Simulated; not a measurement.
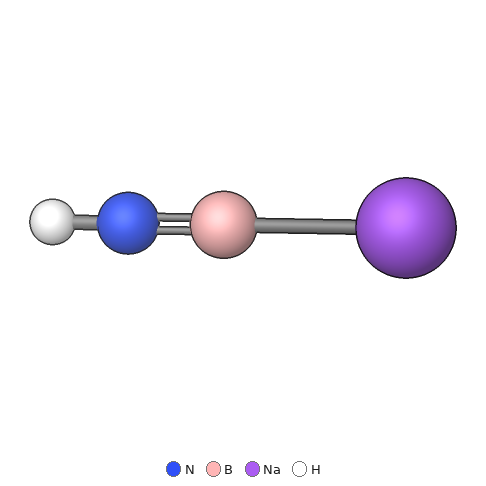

Rendered structure (ball-and-stick style).

What does the picture show?

The molecule is BHNNa. SMILES: `N=[B][Na]`. This geometry has C∞v symmetry. All atoms lie on one line. Coordination: 1 N linear; 1 B linear.

The parts below concern this one geometry. Atoms keep their numbers from picture to picture. The computed structure is the end point of a PBE0-D4/def2-TZVP optimisation. No frequency run is at hand to confirm it as a minimum.

Electronic properties

No frequency run is at hand to confirm it as a minimum. Level of theory: RKS PBE0-D4/def2-TZVPP.

Estimate the HOMO energy (Kohn–Sham orbital).

−5.85 eV.

What is the LUMO energy (Kohn–Sham orbital)?

−1.41 eV.

Dipole moment

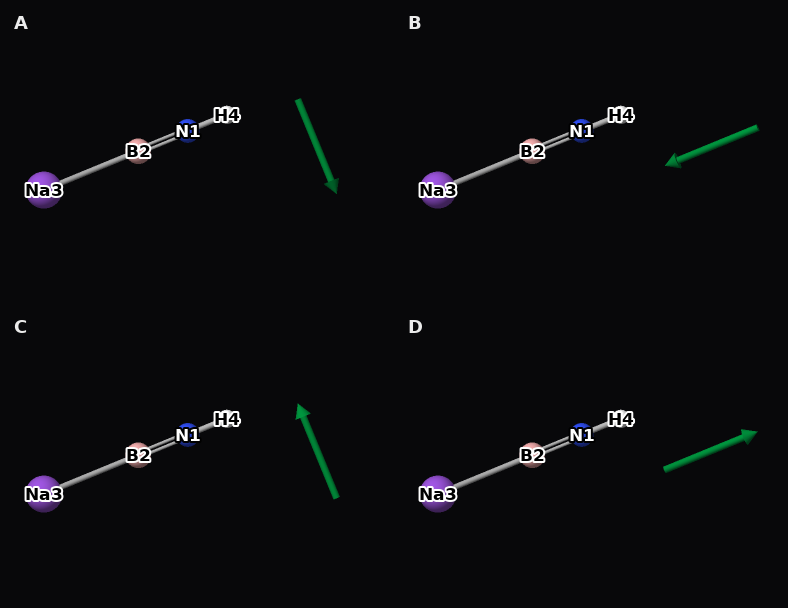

The same molecule four times, each with an arrow. No frequency run is at hand to confirm it as a minimum. Properties computed with RKS PBE0-D4/def2-TZVP.

Which arrow points along the dipole moment, from the negative to the positive end?

B. The dipole moment is 7.00 D; it points from the side of H4 to the side of Na3 (the outermost atoms at the two ends).

Charges

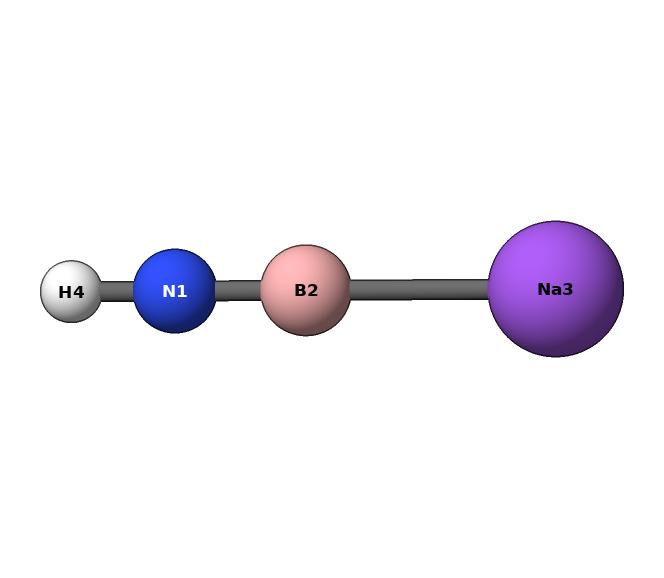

The questions are on Mulliken charges. No frequency run is at hand to confirm it as a minimum. Properties computed with RKS PBE0-D4/def2-TZVP.

Give the Mulliken charges atom by atom.

```tsv
atom	value (e)
N1	−0.29
B2	−0.54
Na3	0.59
H4	0.23
```

Mulliken values depend strongly on the basis set and can even reverse the polarity of a bond.

Wall time of the runs with 4 atoms in the input: PBE0-D4/def2-TZVPP, 1.1 s; PBE0-D4/def2-TZVP relaxation, 12 s. They ran on 2 threads of Arm Neoverse V2. Launch command: `dft run in.yaml --threads 2 --pin off --events-out ev --progress --plain --max-ram 4352MiB`. Each time covers all that its run computed. The hosts were shared, so the times are rough. The program was a development build.
